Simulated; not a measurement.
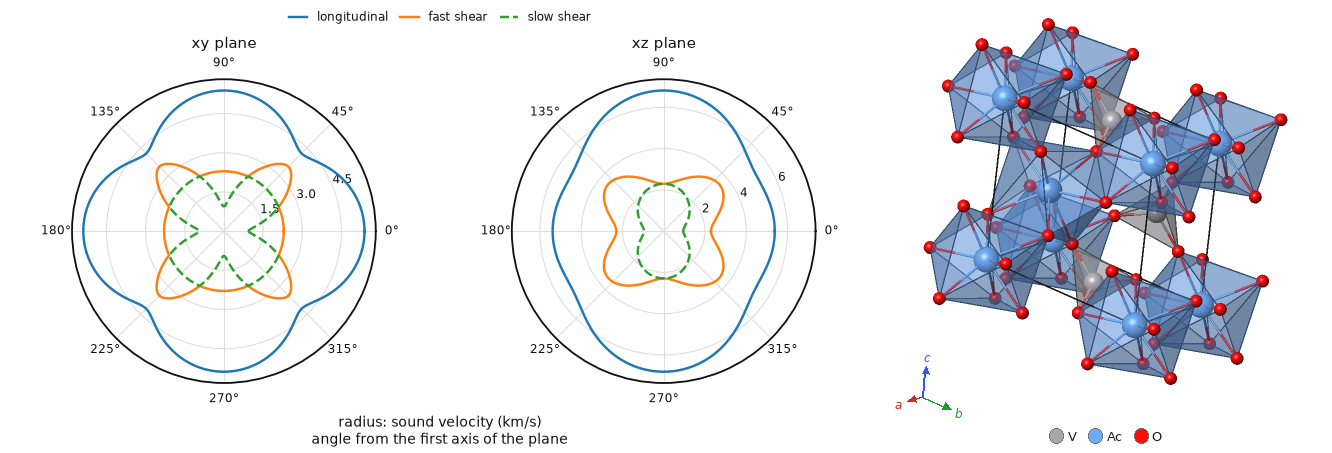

The plot gives the computed sound velocities against the direction of travel in the xy and xz planes, from the elastic constants and the density for AcVO₄, space group I4_1/amd (No. 141) (cell built by us, not taken from a database). The cell is drawn beside the plot.

The given structure:
```
CELL_PARAMETERS angstrom
-3.85209 3.85209 3.36044
3.85209 -3.85209 3.36044
3.85209 3.85209 -3.36044
ATOMIC_POSITIONS crystal
V 0.50000 0.50000 0.00000
V 0.25000 0.75000 0.50000
Ac 0.75000 0.25000 0.50000
Ac 0.00000 0.00000 0.00000
O 0.16390 0.33736 0.82655
O 0.58610 0.91264 0.67345
O 0.23919 0.91264 0.32655
O 0.51081 0.33736 0.17345
O 0.66264 0.83610 0.17345
O 0.08736 0.76081 0.67345
O 0.08736 0.41390 0.32655
O 0.66264 0.48919 0.82655
```

Calculation: plane-wave density functional theory, PAW datasets, Gaussian smearing 0.05 eV: elastic constants from the stress of strained cells with relaxed atoms, Voigt order in the Cartesian frame of the cell vectors, engineering shear strains. Level: PBE, no spin polarisation.

PAW set soft_2; wave cutoff 600 eV; k mesh 4×4×4; symmetry use detected.

Q: How fast does sound travel along the Cartesian axes?

A: Along x the longitudinal wave runs at 5.38 km/s and the transverse ones at 2.29 and 0.95 km/s; along y the longitudinal wave runs at 5.38 km/s and the transverse ones at 2.29 and 0.95 km/s; along z the longitudinal wave runs at 6.82 km/s and the transverse ones at 2.29 and 2.29 km/s; along x + y they run at 4.21, 3.49 and 2.29 km/s (density 5.69 g/cm³).

The PBE elastic-constant run behind this (12 atoms in its input) took 4.5 min of wall time on 8 threads (processor not recorded). The program was a development build.
